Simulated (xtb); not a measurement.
# C3H6Si (SMILES C1=C[SiH2]C1): GFN-FF

We compute a structure relaxation of C3H6Si. 

The calculation is run with xtb 6.7.1.

### 1 Starting point

C3H6Si has 10 atoms, charge 0, and is taken as a singlet. As SMILES, `C1=C[SiH2]C1`. All atoms were displaced at random from a relaxed shape. The run starts from this shape.

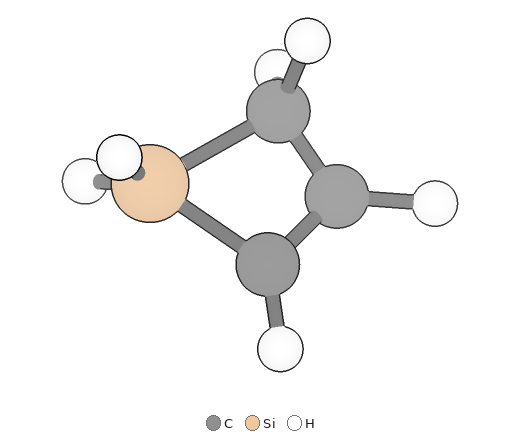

Viewed from a chosen angle; carbon grey, silicon light orange, hydrogen white.

### 2 A geometry optimisation at GFN-FF

The input, .CHRG:

```
0
```

The input, .UHF:

```
0
```

The input, start.xyz:

```xyz
10
start
C     -0.736080     0.865320    -0.088850
C     -0.925330    -0.422850    -0.550820
Si     0.547180    -1.198830     0.234890
C      0.510990     0.745400     0.355820
H     -1.368310     1.920540    -0.393400
H     -1.904110    -0.814210    -0.861430
H      1.361270    -1.576200    -0.647880
H      0.587020    -1.722160     1.455560
H      0.672980     1.124370     1.252340
H      1.375040     1.365540    -0.305340
```

Command:

```
$ xtb start.xyz -o lax --gff --parallel 1 | tee xtb.out
```

Log:

```text
* xtb version 6.7.1
   ID    Z sym.   atoms
    1    6 C      1, 2, 4
    2   14 Si     3
    3    1 H      5-10

           -------------------------------------------------
          |                Calculation Setup                |
           -------------------------------------------------

          program call               : xtb start.xyz -o lax --gff --parallel 1
          coordinate file            : start.xyz
          omp threads                :                     1

molecular fragmentation (1/2 indicates fragments):
1111211211
# atoms in fragment 1/2:     8     2
 fragment masses (1/2) :       68.15        2.02
CMA distance (Bohr)    :   1.438
constraining FC (au)   :  0.0500
          charge from .CHRG file: 0

          ==================== Thresholds ====================
          CN  :   150.00000
          rep :   500.00000
          disp:  2500.00000
          HB1 :   250.00000
          HB2 :   450.00000

          Pauling EN used:
          Z : 1  EN :  2.20
          Z : 6  EN :  2.55
          Z :14  EN :  1.90
          electric field strengths (au): 0.000

           -------------------------------------------------
          |           Force Field Initialization            |
           -------------------------------------------------

          distances ...
          ----------------------------------------
          generating topology and atomic info file ...
          pair mat ...
          computing topology distances matrix with Floyd-Warshall algo ...
          making topology EEQ charges ...
          #fragments for EEQ constrain: 1
          ----------------------------------------
          generating topology and atomic info file ...
          pair mat ...
          computing topology distances matrix with Floyd-Warshall algo ...
          making topology EEQ charges ...
          #fragments for EEQ constrain: 1
          rings ...
          # BATM   44
          # H in HB   4

  atom   neighbors  erfCN metchar sp-hybrid imet pi  qest     coordinates
    1  C       3    3.00   0.00         2    0    1  -0.038   -1.390990    1.635218   -0.167902
    2  C       3    3.07   0.00         2    0    1  -0.057   -1.748620   -0.799071   -1.040899
    3  Si      4    3.69   0.10         3    0    0   0.055    1.034020   -2.265460    0.443878
[... 6 lines of this table left out ...]
   10  H       1    0.88   0.04         0    0    0   0.023    2.598449    2.580497   -0.577009

          #atoms :   10
          #bonds :   10
          #angl  :   18
          #tors  :   27
          #nmol  :   1
          #optfrag :   1
           -------------------------------------------------
          |                   G F N - F F                   |
          |          A general generic force-field          |
          |                  Version 1.0.3                  |
           -------------------------------------------------
          Number of HB bonds (bound hydrogen)     54
          Number of HB bonds (unbound hydrogen)   18
          Number of XB bonds                      0

 E+G (total)                   0 d,  0 h,  0 min,  0.000 sec
 distance/D3 list               ...        0 min,  0.000 sec (  0.716%)
 non bonded repulsion           ...        0 min,  0.000 sec ( 14.527%)
 dCN                            ...        0 min,  0.000 sec (  2.966%)
 EEQ energy and q               ...        0 min,  0.000 sec (  6.375%)
 D3                             ...        0 min,  0.000 sec ( 11.521%)
 EEQ gradient                   ...        0 min,  0.000 sec (  2.228%)
 bonds                          ...        0 min,  0.000 sec (  6.822%)
 bend and torsion               ...        0 min,  0.000 sec ( 28.657%)
 bonded ATM                     ...        0 min,  0.000 sec (  5.467%)
 HB/XB (incl list setup)        ...        0 min,  0.000 sec ( 15.565%)

         :::::::::::::::::::::::::::::::::::::::::::::::::::::
         ::                     SUMMARY                     ::
         :::::::::::::::::::::::::::::::::::::::::::::::::::::
         :: total energy              -1.434314467790 Eh    ::
         :: gradient norm              0.314217921653 Eh/a0 ::
         ::.................................................::
         :: bond energy               -1.604161220555 Eh    ::
         :: angle energy               0.051658918691 Eh    ::
         :: torsion energy             0.006316092052 Eh    ::
         :: repulsion energy           0.119099751312 Eh    ::
         :: electrostat energy        -0.002821285081 Eh    ::
         :: dispersion energy         -0.004493652204 Eh    ::
         :: HB energy                  0.000000000000 Eh    ::
         :: XB energy                  0.000000000000 Eh    ::
         :: bonded atm energy          0.000086927995 Eh    ::
         :: external energy            0.000000000000 Eh    ::
         :: add. restraining           0.000000000000 Eh    ::
         :: total charge              -0.000000000000 e     ::
         :::::::::::::::::::::::::::::::::::::::::::::::::::::

      -----------------------------------------------------------
     |                   =====================                   |
     |                        A N C O P T                        |
     |                   =====================                   |
     |               Approximate Normal Coordinate               |
     |                Rational Function Optimizer                |
      -----------------------------------------------------------
      -----------------------------------------------------------
     |                   =====================                   |
     |                        A N C O P T                        |
[... 16 lines left out ...]
          :   energy convergence         0.2000000E-04 Eh   :
          :   grad. convergence          0.2500000E-02 Eh/α :
[... 20 lines left out ...]
 * total energy  :    -1.4343145 Eh     change        0.0000000E+00 Eh
[... 8 lines left out ...]
 * total energy  :    -1.5004139 Eh     change       -0.6609943E-01 Eh
[... 8 lines left out ...]
 * total energy  :    -1.5205241 Eh     change       -0.2011020E-01 Eh
[... 8 lines left out ...]
 * total energy  :    -1.5248066 Eh     change       -0.4282533E-02 Eh
[... 8 lines left out ...]
 * total energy  :    -1.5255827 Eh     change       -0.7760967E-03 Eh
[... 8 lines left out ...]
 * total energy  :    -1.5260316 Eh     change       -0.4488669E-03 Eh
[... 8 lines left out ...]
 * total energy  :    -1.5263992 Eh     change       -0.3676298E-03 Eh
[... 8 lines left out ...]
 * total energy  :    -1.5266361 Eh     change       -0.2368325E-03 Eh
[... 8 lines left out ...]
 * total energy  :    -1.5267741 Eh     change       -0.1380379E-03 Eh
[... 8 lines left out ...]
 * total energy  :    -1.5268203 Eh     change       -0.4624540E-04 Eh
[... 8 lines left out ...]
 * total energy  :    -1.5268394 Eh     change       -0.1909527E-04 Eh
[... 4 lines left out ...]
   *** GEOMETRY OPTIMIZATION CONVERGED AFTER 11 ITERATIONS ***
[... 2 lines left out ...]
 total energy gain   :        -0.0925250 Eh      -58.0603 kcal/mol
[... 4 lines left out ...]
 ANCopt (total)                0 d,  0 h,  0 min,  0.002 sec
 optimizer setup                ...        0 min,  0.000 sec (  3.597%)
 model hessian                  ...        0 min,  0.000 sec (  4.165%)
 ANC generation                 ...        0 min,  0.000 sec (  8.560%)
 coordinate transformation      ...        0 min,  0.000 sec (  1.696%)
 single point calculation       ...        0 min,  0.001 sec ( 34.928%)
 optimization log               ...        0 min,  0.000 sec ( 13.473%)
 hessian update                 ...        0 min,  0.000 sec (  1.224%)
 rational function              ...        0 min,  0.000 sec ( 19.680%)

================
 final structure:
================
10
 xtb: 6.7.1
C           -0.74517377648613        0.85851514235995       -0.23562440737772
C           -1.07121083726466       -0.41488824773619       -0.46578767061230
Si           0.52879217848684       -1.10517708384199        0.18055282496162
[... 6 lines of this table left out ...]
H            1.41102360254859        1.23705559993365       -0.26633697640732

 Bond Distances (Angstroems)
 ---------------------------
C1-C2=1.3345         C1-Si3=2.3775        C1-C4=1.5142         C1-H5=1.0865         C2-C1=1.3345         C2-Si3=1.8586
C2-H6=1.0757         Si3-C1=2.3775        Si3-C2=1.8586        Si3-C4=1.8858        Si3-H7=1.4902        Si3-H8=1.4857
C4-C1=1.5142         C4-Si3=1.8858        C4-H9=1.0944         C4-H10=1.0931        H5-C1=1.0865         H6-C2=1.0757
H7-Si3=1.4902        H8-Si3=1.4857        H9-C4=1.0944         H10-C4=1.0931
 C  H  Rav=1.0874 sigma=0.0074  Rmin=1.0757  Rmax=1.0944     4
 C  C  Rav=1.4243 sigma=0.0899  Rmin=1.3345  Rmax=1.5142     2
 Si H  Rav=1.4880 sigma=0.0023  Rmin=1.4857  Rmax=1.4902     2
 Si C  Rav=2.0406 sigma=0.2384  Rmin=1.8586  Rmax=2.3775     3

 selected bond angles (degree)
 --------------------
Si3-C1-C2= 51.17               C4-C1-C2=103.61                C4-C1-Si3= 52.44               H5-C1-C2=127.68
H5-C1-Si3=177.28               H5-C1-C4=128.64                Si3-C2-C1= 94.82               H6-C2-C1=127.89
H6-C2-Si3=137.20               C2-Si3-C1= 34.01               C4-Si3-C1= 39.53               C4-Si3-C2= 73.54
H7-Si3-C1=117.56               H7-Si3-C2=116.65               H7-Si3-C4=106.33               H8-Si3-C1=115.71
H8-Si3-C2=114.72               H8-Si3-C4=105.64               H8-Si3-H7=125.00               Si3-C4-C1= 88.03
H9-C4-C1=113.44                H9-C4-Si3=114.93               H10-C4-C1=113.23               H10-C4-Si3=114.55
H10-C4-H9=110.98

 selected dihedral angles (degree)
 ---------------------------------
Si3-C2-C1-C4=  0.15           Si3-C2-C1-H5=183.13           H6-C2-C1-Si3=177.13           H6-C2-C1-C4=177.28
H6-C2-C1-H5=  0.26            C1-Si3-C2-H6=183.34           C4-Si3-C2-C1=359.88           C4-Si3-C2-H6=183.21
H7-Si3-C2-C1=259.52           H7-Si3-C2-H6= 82.85           H8-Si3-C2-C1= 99.86           H8-Si3-C2-H6=283.20
[... 4 lines of this table left out ...]
H10-C4-Si3-C2=245.39          H10-C4-Si3-H7=359.01          H10-C4-Si3-H8=133.66

 CMA Distance (Angstroems)
 ---------------------------
R(CMA):  0.8134
           -------------------------------------------------
          |                Final Singlepoint                |
           -------------------------------------------------
         :::::::::::::::::::::::::::::::::::::::::::::::::::::
         ::                     SUMMARY                     ::
         :::::::::::::::::::::::::::::::::::::::::::::::::::::
         :: total energy              -1.526839435742 Eh    ::
         :: gradient norm              0.001762668939 Eh/a0 ::
         ::.................................................::
         :: bond energy               -1.644444131770 Eh    ::
         :: angle energy               0.035373311088 Eh    ::
         :: torsion energy             0.002444894156 Eh    ::
         :: repulsion energy           0.087361766324 Eh    ::
         :: electrostat energy        -0.003132163493 Eh    ::
         :: dispersion energy         -0.004503222710 Eh    ::
         :: HB energy                  0.000000000000 Eh    ::
         :: XB energy                  0.000000000000 Eh    ::
         :: bonded atm energy          0.000060110662 Eh    ::
         :: external energy            0.000000000000 Eh    ::
         :: add. restraining           0.000000000000 Eh    ::
         :: total charge               0.000000000000 e     ::
         :::::::::::::::::::::::::::::::::::::::::::::::::::::

           -------------------------------------------------
          |                Property Printout                |
           -------------------------------------------------

molecular dipole:
                 x           y           z       tot (Debye)
 q only:        0.055      -0.035       0.026       0.180
           -------------------------------------------------
          |                Geometry Summary                 |
           -------------------------------------------------

      molecular mass/u    :       70.1653509
   center of mass at/Å    :        0.0221410      -0.2322717       0.0222071
  moments of inertia/u·Å² :        0.4629361E+02   0.7493078E+02   0.1109218E+03
rotational constants/cm⁻¹ :        0.3641460E+00   0.2249761E+00   0.1519777E+00

 * 10 selected distances

     #   Z          #   Z                                           value/Å
     1   6 C        2   6 C                                       1.3344781
     2   6 C        3  14 Si                                      1.8585653
     1   6 C        4   6 C                                       1.5142087
     3  14 Si       4   6 C                                       1.8857880 (max)
     1   6 C        5   1 H                                       1.0865005
     2   6 C        6   1 H                                       1.0757249 (min)
     3  14 Si       7   1 H                                       1.4902421
     3  14 Si       8   1 H                                       1.4856985
     4   6 C        9   1 H                                       1.0944447
     4   6 C       10   1 H                                       1.0931188

 * 4 distinct bonds (by element types)

   Z      Z             #   av. dist./Å        max./Å        min./Å
   1 H    6 C           4     1.0874472     1.0944447     1.0757249
   6 C    6 C           2     1.4243434     1.5142087     1.3344781
   1 H   14 Si          2     1.4879703     1.4902421     1.4856985
   6 C   14 Si          2     1.8721766     1.8857880     1.8585653

optimized geometry written to: xtbopt.xyz

           -------------------------------------------------
          | TOTAL ENERGY               -1.526839435742 Eh   |
          | GRADIENT NORM               0.001762668939 Eh/α |
           -------------------------------------------------
########################################################################
[WARNING] Runtime exception occurred
-1- gfnff_setup: Could not read topology file.
########################################################################

------------------------------------------------------------------------
------------------------------------------------------------------------
 total:
 * wall-time:     0 d,  0 h,  0 min,  0.005 sec
 *  cpu-time:     0 d,  0 h,  0 min,  0.005 sec
 * ratio c/w:     0.891 speedup
 SCF:
 * wall-time:     0 d,  0 h,  0 min,  0.000 sec
 *  cpu-time:     0 d,  0 h,  0 min,  0.000 sec
 * ratio c/w:     0.999 speedup
 ANC optimizer:
 * wall-time:     0 d,  0 h,  0 min,  0.003 sec
 *  cpu-time:     0 d,  0 h,  0 min,  0.002 sec
 * ratio c/w:     0.809 speedup
```

Standard error:

```text
normal termination of xtb
```

It took 0.021 s on 1 thread of Intel Xeon Platinum 8488C (Sapphire Rapids), shared host.

The path in brief:

| step | energy from the first frame kept (eV) |
| --- | --- |
| 0 | 0.0000 |
| 1 | -1.7987 |
| 2 | -2.3459 |
| 3 | -2.4624 |
| 4 | -2.4835 |
| 5 | -2.4958 |
| 6 | -2.5058 |
| 7 | -2.5122 |
| 8 | -2.5160 |
| 9 | -2.5172 |
| 10 | -2.5177 |

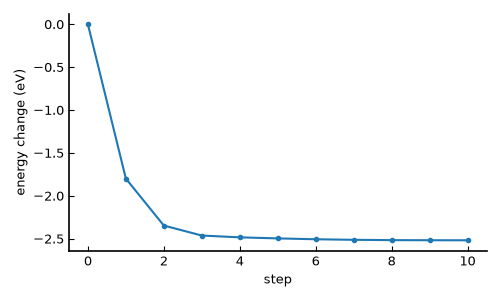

Energy along the run.

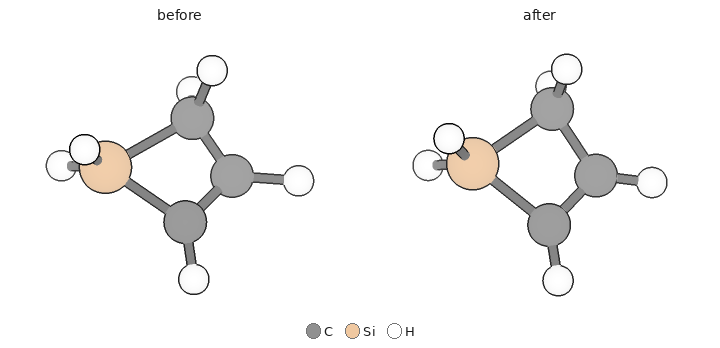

Before and after, at one scale.

After the run. Bond lengths: C1–C2 1.334 Å, C2–Si3 1.859 Å, C1–C4 1.514 Å, Si3–C4 1.886 Å, C1–H5 1.087 Å, C2–H6 1.076 Å, Si3–H7 1.490 Å, Si3–H8 1.486 Å, C4–H9 1.094 Å, C4–H10 1.093 Å. Some angles: C1–C2–Si3 94.8°, C2–C1–C4 103.6°, C2–Si3–C4 73.5°, C1–C4–Si3 88.0°, C1–C2–H6 127.9°, Si3–C2–H6 137.2°, C2–C1–H5 127.7°, C4–C1–H5 128.6°, C2–Si3–H7 116.6°, C2–Si3–H8 114.7°.

### 3 Results

Level: GFN-FF.

| quantity | value |
| --- | --- |
| steric energy (arbitrary zero) | -1.52684 Eh |
| dipole moment (from atomic charges) | 0.18 D |
| dispersion energy | -11.82 kJ/mol |

**Reading.** At the final geometry: Bond lengths: C1–C2 1.334 Å, C2–Si3 1.859 Å, C1–C4 1.514 Å, Si3–C4 1.886 Å, C1–H5 1.087 Å, C2–H6 1.076 Å, Si3–H7 1.490 Å, Si3–H8 1.486 Å, C4–H9 1.094 Å, C4–H10 1.093 Å. Some angles: C1–C2–Si3 94.8°, C2–C1–C4 103.6°, C2–Si3–C4 73.5°, C1–C4–Si3 88.0°, C1–C2–H6 127.9°, Si3–C2–H6 137.2°, C2–C1–H5 127.7°, C4–C1–H5 128.6°, C2–Si3–H7 116.6°, C2–Si3–H8 114.7°. The optimisation took 11 steps and changed the energy by -2.518 eV.
